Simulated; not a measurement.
System: Pr, space group Im-3m, 1 atom in the cell, bcc type.

```xyz
1
Lattice="-2.0516 2.0516 2.0516 2.0516 -2.0516 2.0516 2.0516 2.0516 -2.0516" Properties=species:S:1:pos:R:3 pbc="T T T"
Pr    0.0000    0.0000    0.0000
```

DFT PBE+U, scalar-relativistic, plane waves, PAW, Ueff = 6 eV on Pr f, spin-polarised, 5×5×5 k mesh, Gaussian smearing of 0.05 eV.

How will the Pr f shell be filled?

Counting eigenvalues over 0.6 as filled, Pr has 2 filled f states (f²), 2 up and 0 down; the eigenvalues sum to 2.0.

The run may have settled in a state above the lowest, so this need not be the ground state. The k mesh is coarse for this system. Spin-orbit coupling is left out, which matters for Pr.

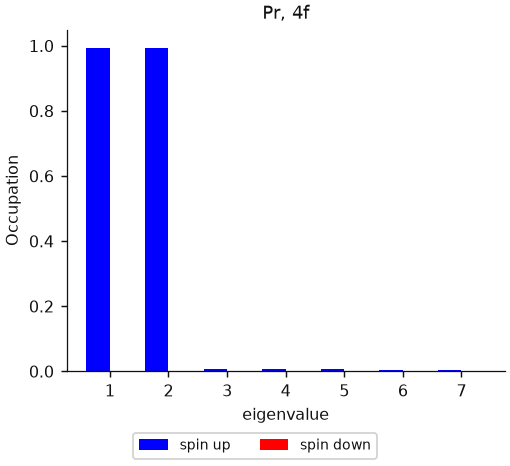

Eigenvalues of the local occupation matrix of the f shell (Löwdin-orthogonalised atomic projectors).

Time and hardware: the PBE+U single point behind this took 2.2 s on 4 threads (processor not recorded). The program was a development build.
